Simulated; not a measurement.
# Sc2As: a trial structure relaxed

Aim: relax Sc2As from this start, AlB2 type (P6/mmm, No. 191), and see where it ends.

Computed with an electronic-structure code (DFT PBE, scalar-relativistic, plane waves, PAW, unless a step's input says otherwise).

### 1 The starting structure

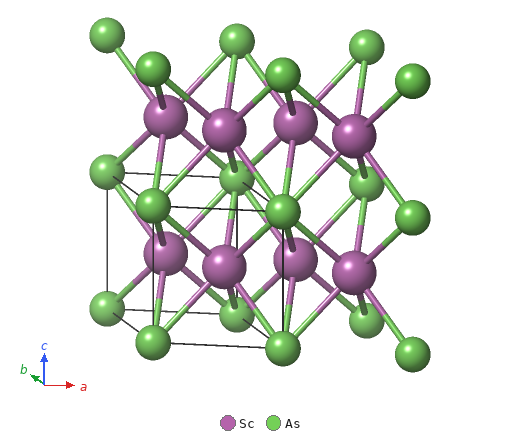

The starting structure, seen slightly off an axis (scandium pink, arsenic green). 2×1×2 cells are drawn. Atoms on the faces are drawn again on the opposite ones.

As a file:

```
CELL_PARAMETERS angstrom
3.90569 0.00000 0.00000
-1.95285 3.38243 0.00000
0.00000 0.00000 4.21711
ATOMIC_POSITIONS crystal
Sc 0.33333 0.66667 0.50000
Sc 0.66667 0.33333 0.50000
As 0.00000 0.00000 0.00000
```

### 2 A first look at the start

Contents of input.yaml:

```yaml
crystal:
  lattice:
    - [3.905690204, 0.0, 0.0]
    - [-1.952845102, 3.382426936, 0.0]
    - [0.0, 0.0, 4.2171073631]
  atoms:
    - { symbol: Sc, position: [0.3333333333, 0.6666666667, 0.5] }
    - { symbol: Sc, position: [0.6666666667, 0.3333333333, 0.5] }
    - { symbol: As, position: [0.0, 0.0, 0.0] }
basis:
  ecutwfc: 420
kpoints:
  mp_grid: { grid: [6, 6, 4] }
hamiltonian:
  xc: pbe
scf:
  occupations: { method: gaussian, width: 0.1 }
  lower_state_search: "off"
output:
  forces: true
  stress: true
  eigenvalues: true
```

Started as:

```console
$ dft run input.yaml --threads 1 --pin off --max-ram 2560MiB --backend cpu --events-out ev --progress --plain --runs-dir out
```

The program printed (excerpt; [...] marks lines left out):

```text
Warning: RAYON_NUM_THREADS=1 ignored (pool sized by the plan → 1); use --threads N
[...]
Pseudopotentials: kind: paw
Pseudopotential: Sc, paw, valence charge 11, recommended cutoff 420 eV (normal), Sc.paw
Pseudopotential: As, paw, valence charge 15, recommended cutoff 420 eV (normal), As.paw
Functional definition: PBE
[...]
Crystal: 3 atoms, lattice volume = 55.711 Å³
Basis set: ecut = 420 eV, 1107 PW (Γ), exchange–correlation on 54×54×60 points (8 copies of the dense FFT grid, shifted against one another)
Bands: 23, of which v1, the nominal top of the filled ones, is band 19 counted from 1 (18 counted from 0)
Symmetry: 24 space group operations
Space group: P6/mmm (ITA 191), of the structure as read, at distance tolerance 3.8e-5 Å
k-points: 21 of 144
[...]
SCF iter   1: F=—  HF=-9125.046987 eV  |F-HF|=—  |Δ(HF+E_count)|=         —  Δρ=4.12e-3  dr2=8.05e-3  ethr=1.77e-3  ⟨swp⟩=4.5  Hψ=1787  notcnv=0
[...]
SCF iter   7: F=-9125.048189 eV  HF=-9125.048189 eV  |F-HF|=3.01e-8  |Δ(HF+E_count)|=   9.16e-8  Δρ=8.85e-6  dr2=6.07e-8  ethr=2.70e-10  ⟨swp⟩=3.0  Hψ=1842  notcnv=0
[...]
SCF converged after 7 iterations
Free energy (F): -9125.048189 eV
[...]
E sigma→0 (E₀):  -9125.039354 eV
Entropy (-TS):   -0.017670 eV (-5.890 meV/atom)
Fermi energy:    13.079699 eV
[...]
--- Forces (eV/Å), atoms counted from 1 ---
  atom   1  Sc    -0.00000000     0.00000000     0.00000000
  atom   2  Sc     0.00000000    -0.00000000     0.00000000
  atom   3  As     0.00000000    -0.00000000     0.00000000
[...]
--- Stress (GPa, compression-positive) ---
       24.782531      -0.000000       0.000000
       -0.000000      24.782531       0.000000
        0.000000       0.000000     -19.398638
  P = ⅓ Tr σ = 10.0555 GPa (100.555 kbar)
--- Band table (eV; the first three rows and the last of 21) ---
  k-point 0: bands = ["-36.7521", "-35.4057", "-22.6234", "-22.6234", "-22.6220", "-22.6109", "-22.6109", "-16.2436", "-16.2436", "-15.2238", "-14.2954", "-13.7448", "-13.7448", "1.2238", "10.9254", "11.2702", "11.7644", "11.7644", "13.3154", "13.3154", "14.8901", "15.3789", "15.3789"]
[...]
```

Run time: 1.9 s. Hardware: 1 thread of Arm Neoverse V1, shared host; peak memory 0.32 GiB.

The probe gives pressure 10.1 GPa, largest force 0.00 eV/Å, gap on this mesh none (metal). With stress or forces this large, a rough relaxation on a coarse mesh goes ahead of the careful one.

### 3 Rough relaxation on the coarse mesh

input.yaml, as its differences from that of step 2:

```diff
@@ -22 +22,6 @@
   eigenvalues: true
+relax:
+  adjacent_minimum: "off"
+  f_tol: 0.04
+  max_steps: 70
+  cell: { stress_tol: 0.4 }
```

Started as:

```console
$ dft run input.yaml --threads 1 --pin off --max-ram 2560MiB --backend cpu --events-out ev --progress --plain --runs-dir out
```

The program printed:

```text
Warning: RAYON_NUM_THREADS=1 ignored (pool sized by the plan → 1); use --threads N
Engine: dft, aarch64-unknown-linux-gnu
[... 4 set-up lines as earlier in the session ...]
  parameter kappa = 0.804
  parameter beta = 0.06672455060314922
  exchange = pbe_x(kappa = kappa, mu = beta*pi^2/3)
  correlation = pbe_c(beta = beta)
Crystal: 3 atoms, lattice volume = 55.711 Å³
Basis set: ecut = 420 eV, 1107 PW (Γ), exchange–correlation on 54×54×60 points (8 copies of the dense FFT grid, shifted against one another)
Bands: 23, of which v1, the nominal top of the filled ones, is band 19 counted from 1 (18 counted from 0)
[... 2 set-up lines as earlier in the session ...]
k-points: 21 of 144
Non-local potential: Sc, projectors of the file, l = 0: 3, l = 1: 2, l = 2: 3, l = 3: 1
Non-local potential: As, projectors of the file, l = 0: 2, l = 1: 2, l = 2: 3, l = 3: 1
PAW form: soft (Blöchl's): semilocal exchange-correlation on the pseudo side does not see the compensation charge
PAW one-centre angular grid: Sc, 590 points (default); XC on 64 Gauss nodes
PAW one-centre angular grid: As, 590 points (default); XC on 64 Gauss nodes
Initial density: superposition of atomic densities (neutral atoms: chi_scale 0, normalization atom), corrected by the library's trained network
Initial wavefunctions: pseudopotential atomic-orbital guess
Functional: x = pbe(κ = 0.804, μ = 0.2195149727645171), c = pbe(β = 0.06672455060314922)
SCF iter   1: F=—  HF=-9125.046987 eV  |F-HF|=—  |Δ(HF+E_count)|=         —  Δρ=4.12e-3  dr2=8.05e-3  ethr=1.77e-3  ⟨swp⟩=4.5  Hψ=1787  notcnv=0
preconditioner: auto → Kerker (q_TF=auto, 2.548 Å⁻¹)  [metal: Δε(μ)=0.035 eV  Ē_g=5.150 eV  σ=0.100 eV  W_gap=0.19  n_scr=20 (ndim 8)  ℏωp=16.5 eV  f_vac=0.000  D(μ)=3.54/eV (n_scr^D=28)]
SCF iter   2: F=—  HF=-9125.048024 eV  |F-HF|=—  |Δ(HF+E_count)|=   1.04e-3  Δρ=2.62e-3  dr2=3.33e-3  ethr=2.18e-5  ⟨swp⟩=1.7  Hψ=714  notcnv=0
SCF iter   3: F=—  HF=-9125.048445 eV  |F-HF|=—  |Δ(HF+E_count)|=   4.21e-4  Δρ=5.49e-4  dr2=2.20e-4  ethr=9.01e-6  ⟨swp⟩=2.0  Hψ=820  notcnv=0
SCF iter   4: F=—  HF=-9125.048312 eV  |F-HF|=—  |Δ(HF+E_count)|=   1.33e-4  Δρ=2.50e-4  dr2=4.11e-5  ethr=5.94e-7  ⟨swp⟩=2.0  Hψ=803  notcnv=0
SCF iter   5: F=—  HF=-9125.048189 eV  |F-HF|=—  |Δ(HF+E_count)|=   1.24e-4  Δρ=9.43e-5  dr2=5.81e-6  ethr=1.11e-7  ⟨swp⟩=2.0  Hψ=598  notcnv=0
SCF iter   6: F=—  HF=-9125.048189 eV  |F-HF|=—  |Δ(HF+E_count)|=   5.13e-7  Δρ=2.92e-5  dr2=9.19e-7  ethr=1.57e-8  ⟨swp⟩=2.1  Hψ=619  notcnv=0
SCF iter   7: F=-9125.048189 eV  HF=-9125.048189 eV  |F-HF|=3.01e-8  |Δ(HF+E_count)|=   9.16e-8  Δρ=8.86e-6  dr2=6.07e-8  ethr=2.70e-10  ⟨swp⟩=3.0  Hψ=1842  notcnv=0
SCF 1 converged in 7 iterations: F = -9125.048189 eV  dr2 = 6.07e-8
relax step   1: F+E_penalty+E_count = -9125.04818920 eV  Δ(F+E_penalty+E_count) = +0.000e0 eV  max|allowed force component| = 1.480e-16 eV/Å  Δτ_max = 0.0000 Å  P = +10.055 GPa  Ω = 55.711 Å³  (7 SCF iters, dr2 threshold 1.00e-7 eV, accepted)
Crystal: 3 atoms, lattice volume = 56.725 Å³
Basis set: ecut = 420 eV, 1117 PW (Γ), exchange–correlation on 54×54×60 points (8 copies of the dense FFT grid, shifted against one another)
Initial density: handed on by an earlier stage of this run
Initial wavefunctions: those handed on with the density
iter 1 solved again at ethr=1.54e-4 eV; its pass at ethr=3.10e-3 eV (dr2=5.71e-2 eV) is discarded
SCF iter   1: F=—  HF=-9125.890528 eV  |F-HF|=—  |Δ(HF+E_count)|=         —  Δρ=7.00e-3  dr2=5.72e-2  ethr=1.54e-4  ⟨swp⟩=1.3  Hψ=3027  notcnv=0
preconditioner: auto → Resta (q_TF=auto, 2.541 Å⁻¹)  ε∞=10.4  [insulator: Δε(μ)=0.146 eV  Ē_g=5.332 eV  σ=0.100 eV  W_gap=0.55  n_scr=20 (ndim 8)  ℏωp=16.4 eV  f_vac=0.000  D(μ)=3.36/eV (n_scr^D=28)  ε∞_Penn≈10.4]
SCF iter   2: F=—  HF=-9125.880044 eV  |F-HF|=—  |Δ(HF+E_count)|=   1.05e-2  Δρ=2.71e-3  dr2=6.80e-3  ethr=1.54e-4  ⟨swp⟩=2.0  Hψ=665  notcnv=0
SCF iter   3: F=—  HF=-9125.878443 eV  |F-HF|=—  |Δ(HF+E_count)|=   1.60e-3  Δρ=9.19e-4  dr2=5.48e-4  ethr=1.84e-5  ⟨swp⟩=2.0  Hψ=816  notcnv=0
SCF iter   4: F=—  HF=-9125.878319 eV  |F-HF|=—  |Δ(HF+E_count)|=   1.24e-4  Δρ=3.36e-4  dr2=4.96e-5  ethr=1.48e-6  ⟨swp⟩=2.0  Hψ=826  notcnv=0
SCF iter   5: F=—  HF=-9125.878277 eV  |F-HF|=—  |Δ(HF+E_count)|=   4.17e-5  Δρ=9.31e-5  dr2=4.04e-6  ethr=1.34e-7  ⟨swp⟩=2.0  Hψ=810  notcnv=0
SCF iter   6: F=-9125.878278 eV  HF=-9125.878278 eV  |F-HF|=3.07e-8  |Δ(HF+E_count)|=   7.08e-7  Δρ=1.75e-5  dr2=1.28e-7  ethr=8.11e-10  ⟨swp⟩=3.7  Hψ=2123  notcnv=0
SCF 2 converged in 6 iterations: F = -9125.878278 eV  dr2 = 1.28e-7
relax step   2: F+E_penalty+E_count = -9125.87827809 eV  Δ(F+E_penalty+E_count) = -8.301e-1 eV  max|allowed force component| = 2.806e-16 eV/Å  Δτ_max = 0.0000 Å  P = +7.195 GPa  Ω = 56.725 Å³  energy of the carried Pulay correction = -1.485e-4 eV  (6 SCF iters, dr2 threshold 3.00e-7 eV, accepted)
Crystal: 3 atoms, lattice volume = 57.714 Å³
Basis set: ecut = 420 eV, 1147 PW (Γ), exchange–correlation on 54×54×60 points (8 copies of the dense FFT grid, shifted against one another)
iter 1 solved again at ethr=1.15e-4 eV; its pass at ethr=3.10e-3 eV (dr2=4.26e-2 eV) is discarded
SCF iter   1: F=—  HF=-9126.585563 eV  |F-HF|=—  |Δ(HF+E_count)|=         —  Δρ=6.53e-3  dr2=4.28e-2  ethr=1.15e-4  ⟨swp⟩=1.8  Hψ=3203  notcnv=0
preconditioner: auto → Kerker (q_TF=auto, 2.533 Å⁻¹)  [metal: Δε(μ)=0.026 eV  Ē_g=5.267 eV  σ=0.100 eV  W_gap=0.15  n_scr=20 (ndim 8)  ℏωp=16.2 eV  f_vac=0.000  D(μ)=4.22/eV (n_scr^D=46)]
SCF iter   2: F=—  HF=-9126.578424 eV  |F-HF|=—  |Δ(HF+E_count)|=   7.14e-3  Δρ=3.03e-3  dr2=9.41e-3  ethr=1.15e-4  ⟨swp⟩=2.0  Hψ=621  notcnv=0
SCF iter   3: F=—  HF=-9126.576357 eV  |F-HF|=—  |Δ(HF+E_count)|=   2.07e-3  Δρ=8.03e-4  dr2=4.92e-4  ethr=2.54e-5  ⟨swp⟩=2.0  Hψ=599  notcnv=0
SCF iter   4: F=—  HF=-9126.576290 eV  |F-HF|=—  |Δ(HF+E_count)|=   6.65e-5  Δρ=2.72e-4  dr2=7.09e-5  ethr=1.33e-6  ⟨swp⟩=2.0  Hψ=829  notcnv=0
SCF iter   5: F=—  HF=-9126.576219 eV  |F-HF|=—  |Δ(HF+E_count)|=   7.17e-5  Δρ=1.24e-4  dr2=1.35e-5  ethr=1.92e-7  ⟨swp⟩=2.0  Hψ=818  notcnv=0
SCF iter   6: F=—  HF=-9126.576216 eV  |F-HF|=—  |Δ(HF+E_count)|=   3.10e-6  Δρ=3.65e-5  dr2=1.22e-6  ethr=3.64e-8  ⟨swp⟩=2.0  Hψ=831  notcnv=0
SCF iter   7: F=-9126.576215 eV  HF=-9126.576215 eV  |F-HF|=5.01e-8  |Δ(HF+E_count)|=   3.05e-7  Δρ=1.49e-5  dr2=1.38e-7  ethr=8.11e-10  ⟨swp⟩=6.3  Hψ=2372  notcnv=0
SCF 3 converged in 7 iterations: F = -9126.576215 eV  dr2 = 1.38e-7
relax step   3: F+E_penalty+E_count = -9126.57621518 eV  Δ(F+E_penalty+E_count) = -6.979e-1 eV  max|allowed force component| = 8.018e-17 eV/Å  Δτ_max = 0.0000 Å  P = +4.919 GPa  Ω = 57.714 Å³  energy of the carried Pulay correction = -2.882e-4 eV  (7 SCF iters, dr2 threshold 3.00e-7 eV, accepted)
[... from here on, the SCF cycles and remarks between the steps are left out ...]
relax step   4: F+E_penalty+E_count = -9127.11316450 eV  Δ(F+E_penalty+E_count) = -5.369e-1 eV  max|allowed force component| = 1.449e-16 eV/Å  Δτ_max = 0.0000 Å  P = +2.877 GPa  Ω = 58.013 Å³  energy of the carried Pulay correction = -2.912e-4 eV  (7 SCF iters, dr2 threshold 3.00e-7 eV, accepted)
relax step   5: F+E_penalty+E_count = -9127.42713475 eV  Δ(F+E_penalty+E_count) = -3.140e-1 eV  max|allowed force component| = 1.665e-16 eV/Å  Δτ_max = 0.0000 Å  P = +2.289 GPa  Ω = 57.329 Å³  energy of the carried Pulay correction = -1.036e-4 eV  (7 SCF iters, dr2 threshold 3.00e-7 eV, accepted)
relax step   6: F+E_penalty+E_count = -9127.53952126 eV  Δ(F+E_penalty+E_count) = -1.124e-1 eV  max|allowed force component| = 6.939e-17 eV/Å  Δτ_max = 0.0000 Å  P = -2.196 GPa  Ω = 61.162 Å³  energy of the carried Pulay correction = -8.082e-4 eV  (7 SCF iters, dr2 threshold 3.00e-7 eV, accepted)
relax step   7: F+E_penalty+E_count = -9127.75213040 eV  Δ(F+E_penalty+E_count) = -2.126e-1 eV  max|allowed force component| = 7.864e-17 eV/Å  Δτ_max = 0.0000 Å  P = -0.119 GPa  Ω = 58.171 Å³  energy of the carried Pulay correction = -1.958e-4 eV  (6 SCF iters, dr2 threshold 3.00e-7 eV, accepted)
relax step   8: F+E_penalty+E_count = -9127.90596466 eV  Δ(F+E_penalty+E_count) = -1.538e-1 eV  max|allowed force component| = 1.850e-17 eV/Å  Δτ_max = 0.0000 Å  P = +1.951 GPa  Ω = 56.066 Å³  energy of the carried Pulay correction = +2.718e-4 eV  (6 SCF iters, dr2 threshold 3.00e-7 eV, accepted)
relax step   9: F+E_penalty+E_count = -9127.91462700 eV  Δ(F+E_penalty+E_count) = -8.662e-3 eV  max|allowed force component| = 4.626e-18 eV/Å  Δτ_max = 0.0000 Å  P = -0.166 GPa  Ω = 57.701 Å³  energy of the carried Pulay correction = -5.353e-5 eV  (6 SCF iters, dr2 threshold 3.00e-7 eV, accepted)
relax step  10: F+E_penalty+E_count = -9127.91479390 eV  Δ(F+E_penalty+E_count) = -1.669e-4 eV  max|allowed force component| = 1.850e-17 eV/Å  Δτ_max = 0.0000 Å  P = -0.003 GPa  Ω = 57.566 Å³  energy of the carried Pulay correction = -2.583e-5 eV  (6 SCF iters, dr2 threshold 3.00e-7 eV, accepted)
relax step  11: F+E_penalty+E_count = -9127.96784852 eV  Δ(F+E_penalty+E_count) = -5.305e-2 eV  max|allowed force component| = 1.850e-17 eV/Å  Δτ_max = 0.0000 Å  P = +1.482 GPa  Ω = 57.566 Å³  stress off target by 2.16e0 GPa  SCF on the basis re-selected at this cell (its energy is not comparable with the rows above)  (6 SCF iters)
relax step  12: F+E_penalty+E_count = -9127.97771650 eV  Δ(F+E_penalty+E_count) = -9.868e-3 eV  max|allowed force component| = 1.388e-17 eV/Å  Δτ_max = 0.0000 Å  P = +0.049 GPa  Ω = 59.119 Å³  energy of the carried Pulay correction = -2.871e-4 eV  (6 SCF iters, dr2 threshold 3.00e-7 eV, accepted)
iter 1 solved again at ethr=8.40e-9 eV; its pass at ethr=3.10e-3 eV (dr2=3.11e-6 eV) is discarded
SCF iter   1: F=—  HF=-9127.977984 eV  |F-HF|=—  |Δ(HF+E_count)|=         —  Δρ=4.29e-5  dr2=1.29e-7  ethr=8.40e-9  ⟨swp⟩=3.0  Hψ=3133  notcnv=0
preconditioner: auto → none  [metal: Δε(μ)=0.100 eV  Ē_g=5.151 eV  σ=0.100 eV  W_gap=0.44  n_scr=8 (ndim 8)  ℏωp=16.0 eV  f_vac=0.000  D(μ)=3.65/eV (n_scr^D=32)]
SCF iter   2: F=—  HF=-9127.977981 eV  |F-HF|=—  |Δ(HF+E_count)|=   3.71e-6  Δρ=2.15e-5  dr2=3.47e-8  ethr=3.48e-10  ⟨swp⟩=2.0  Hψ=764  notcnv=0
SCF iter   3: F=—  HF=-9127.977981 eV  |F-HF|=—  |Δ(HF+E_count)|=   2.34e-7  Δρ=5.57e-6  dr2=3.50e-9  ethr=9.38e-11  ⟨swp⟩=2.7  Hψ=825  notcnv=0
iter 4 did not close the SCF: its close was put off for the readings that it lacked (scf_convergence_deferred on its scf_iter line)
SCF iter   4: F=-9127.977981 eV  HF=-9127.977981 eV  |F-HF|=1.60e-10  |Δ(HF+E_count)|=   1.61e-8  Δρ=8.15e-7  dr2=1.83e-10  ethr=9.45e-12  ⟨swp⟩=2.0  Hψ=828  notcnv=0
iter 5 did not close the SCF: its close was put off for the readings that it lacked (scf_convergence_deferred on its scf_iter line)
SCF iter   5: F=-9127.977981 eV  HF=-9127.977981 eV  |F-HF|=7.28e-12  |Δ(HF+E_count)|=  2.56e-10  Δρ=1.82e-7  dr2=7.07e-12  ethr=1.00e-12  ⟨swp⟩=2.0  Hψ=551  notcnv=0
SCF iter   6: F=-9127.977981 eV  HF=-9127.977981 eV  |F-HF|=0.00e0  |Δ(HF+E_count)|=  9.09e-12  Δρ=1.55e-8  dr2=4.64e-14  ethr=1.00e-12  ⟨swp⟩=2.0  Hψ=1126  notcnv=0
SCF 13 converged in 6 iterations: F = -9127.977981 eV  dr2 = 4.64e-14
relax step  13: F+E_penalty+E_count = -9127.97798090 eV  Δ(F+E_penalty+E_count) = -2.644e-4 eV  max|allowed force component| = 1.388e-17 eV/Å  Δτ_max = 0.0000 Å  P = +0.046 GPa  Ω = 59.119 Å³  stress off target by 5.92e-2 GPa  SCF on the basis re-selected at this cell (its energy is not comparable with the rows above)  (6 SCF iters)
basis re-selected at this cell: Δ(F+E_penalty+E_count) = -2.644e-4 eV, ΔP = -0.003 GPa vs the last step (what re-selecting the basis moved, of the pressure what is left beyond the Pulay correction that the steps carried, after the strain that the cell walked since its last selection, with what the two solves' SCF thresholds leave and, on support functions, any second-order correction that the steps lacked; it is no measure of the basis error at this ecutwfc). This SCF's stress stands 5.92e-2 GPa from its target on what of the cell is left free (relax.cell.stress_tol is 4.00e-1 GPa) and its largest allowed force component is 1.39e-17 eV/Å (relax.f_tol is 4.00e-2 eV/Å): within both
SCF converged after 6 iterations
Free energy (F): -9127.977981 eV
Harris-Foulkes:  -9127.977981 eV  (|F-HF|=0.00e0)
Internal energy: -9127.959719 eV  (E = F + TS)
E sigma→0 (E₀):  -9127.968850 eV
Entropy (-TS):   -0.018262 eV (-6.087 meV/atom)
Fermi energy:    12.431935 eV
--- Per-component energies (eV) ---
  E_band       = -477.224042
  E_kinetic    = 630.199944
  E_local      = -3076.449118  (includes V_loc(G=0)·N_el)
  E_nonlocal   = -498.630790
  E_hartree    = 1406.293493
  E_xc         = -289.417196
  E_vxc        = -339.808414  (∫ρ·V_xc dr)
  E_paw        = -3749.226219  (= ΣΔE_a)
  E_vpaw       = -5.122678  (= ΣTr[D̂ρ^β])
  E_aug_tail   = 0.000028  (compensation charges beyond the density's cutoff)
  E_ewald      = -3550.729862
  E_smearing   = -0.018262  (= −TS)
  E_closure    = -0.000000  (closes the sum)
  Σ components = -9127.977981   (vs F -9127.977981, Δ=0.00e0)
--- Forces (eV/Å), atoms counted from 1 ---
  atom   1  Sc     0.00000000    -0.00000000     0.00000000
  atom   2  Sc    -0.00000000     0.00000000     0.00000000
  atom   3  As     0.00000000    -0.00000000     0.00000000
  max |Σ_I F_I| component: 2.10e-30 eV/Å
--- Stress (GPa, compression-positive) ---
        0.059219       0.000000       0.000000
        0.000000       0.059219       0.000000
        0.000000       0.000000       0.020255
  P = ⅓ Tr σ = 0.0462 GPa (0.462 kbar)
--- Band table (eV; the first three rows and the last of 21) ---
  k-point 0: bands = ["-37.0677", "-36.8639", "-23.5553", "-23.5213", "-23.5213", "-23.4841", "-23.4841", "-15.9916", "-15.9916", "-15.4534", "-15.3821", "-15.3821", "-15.3113", "0.1317", "8.6693", "8.6693", "10.5301", "12.7309", "12.7562", "12.8781", "12.8781", "14.8215", "14.8215"]
  k-point 1: bands = ["-37.0366", "-36.8357", "-23.5372", "-23.5269", "-23.5269", "-23.4835", "-23.4835", "-15.9569", "-15.9569", "-15.7227", "-15.5435", "-15.3568", "-15.3568", "1.0496", "9.3984", "9.3984", "10.0201", "12.1048", "12.1048", "12.1488", "14.1030", "14.1030", "14.4403"]
  k-point 2: bands = ["-37.0052", "-36.8073", "-23.5325", "-23.5325", "-23.5190", "-23.4828", "-23.4828", "-15.9820", "-15.9219", "-15.9219", "-15.7687", "-15.3314", "-15.3314", "2.6270", "6.7933", "10.6434", "10.6434", "11.3293", "11.3293", "13.0068", "13.0068", "14.0965", "14.0965"]
  k-point 20: bands = ["-36.9070", "-36.9070", "-23.5324", "-23.5324", "-23.5189", "-23.4828", "-23.4828", "-16.0069", "-15.8743", "-15.8743", "-15.6291", "-15.6291", "-15.2448", "2.6185", "7.4138", "9.2585", "9.2585", "12.1490", "12.7259", "12.7259", "13.3036", "14.6732", "14.6732"]
--- Relaxed structure (11 steps of the walk, 11 accepted, 2 SCFs on fresh bases) ---
  F+E_penalty+E_count = -9127.97798090 eV   max|allowed force component| = 1.388e-17 eV/Å   (the final SCF, on the basis selected at the relaxed cell)
  cell:  # Å, volume = 59.1188 Å³
    - [4.787343057706241, 0.0, 0.0]
    - [-2.3936715288531203, 4.145960704604676, 0.0]
    - [0.0, 0.0, 2.9785566785260658]
  atoms:
    - { symbol: Sc, position: [0.33333333333333326, 0.6666666666666665, 0.5] }
    - { symbol: Sc, position: [0.6666666666666665, 0.33333333333333326, 0.5] }
    - { symbol: As, position: [-5.570193075947657e-35, 3.558705740055898e-35, 0.0] }
```

It took 27 s on 1 thread of Arm Neoverse V1, shared host; peak memory 0.34 GiB.

The steps of the relaxation:

| step | energy from step 1 (eV/cell) | largest force component (eV/Å) | pressure (GPa) | volume (Å³) |
| --- | --- | --- | --- | --- |
| 1 | 0.0000 | 0.0000 | 10.06 | 55.71 |
| 2 | -0.8301 | 0.0000 | 7.19 | 56.72 |
| 3 | -1.5280 | 0.0000 | 4.92 | 57.71 |
| 4 | -2.0650 | 0.0000 | 2.88 | 58.01 |
| 5 | -2.3789 | 0.0000 | 2.29 | 57.33 |
| 6 | -2.4913 | 0.0000 | -2.20 | 61.16 |
| 7 | -2.7039 | 0.0000 | -0.12 | 58.17 |
| 8 | -2.8578 | 0.0000 | 1.95 | 56.07 |
| 9 | -2.8664 | 0.0000 | -0.17 | 57.70 |
| 10 | -2.8666 | 0.0000 | 0.00 | 57.57 |
| 11 | -2.9197 | 0.0000 | 1.48 | 57.57 |
| 12 | -2.9295 | 0.0000 | 0.05 | 59.12 |
| 13 | -2.9298 | 0.0000 | 0.05 | 59.12 |

Step 1 is the start. Steps 11, 13 each repeat the geometry before them on a plane-wave basis chosen anew, so the energy can jump there without any move.

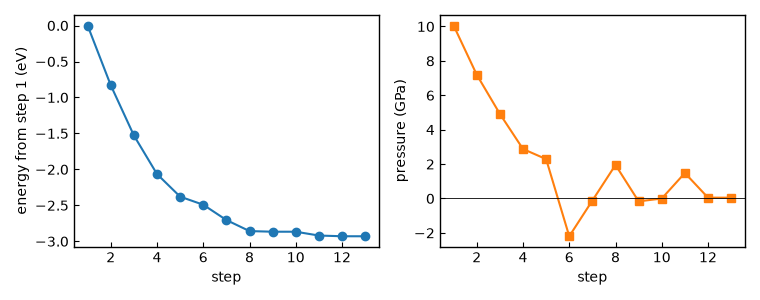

Energy and pressure along the relaxation.

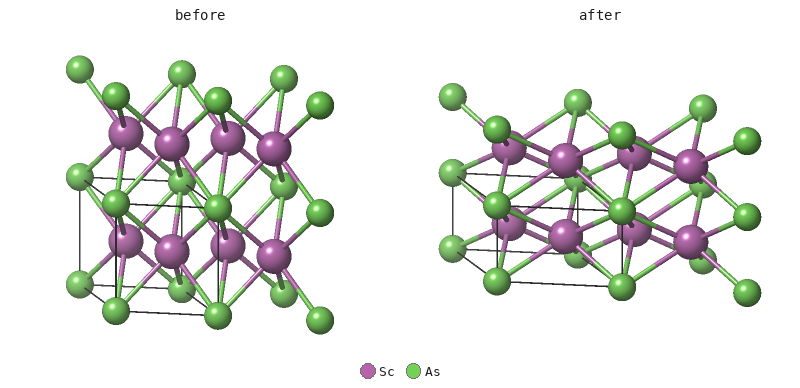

Before and after, at one scale.

|  | before | after | change |
| --- | --- | --- | --- |
| a (Å) | 3.906 | 4.787 | +22.6 % |
| b (Å) | 3.906 | 4.787 | +22.6 % |
| c (Å) | 4.217 | 2.979 | -29.4 % |
| volume (Å³/atom) | 18.57 | 19.71 | +6.1 % |
| shortest distance (Å) | 2.255 | 2.764 | +22.6 % |
| space group (0.01 Å) | P6/mmm | P6/mmm | same |

Forces and stress were held to the start's 24 operations: a distortion of lower symmetry was not tested.

(Part 1 of 2 ends here.)
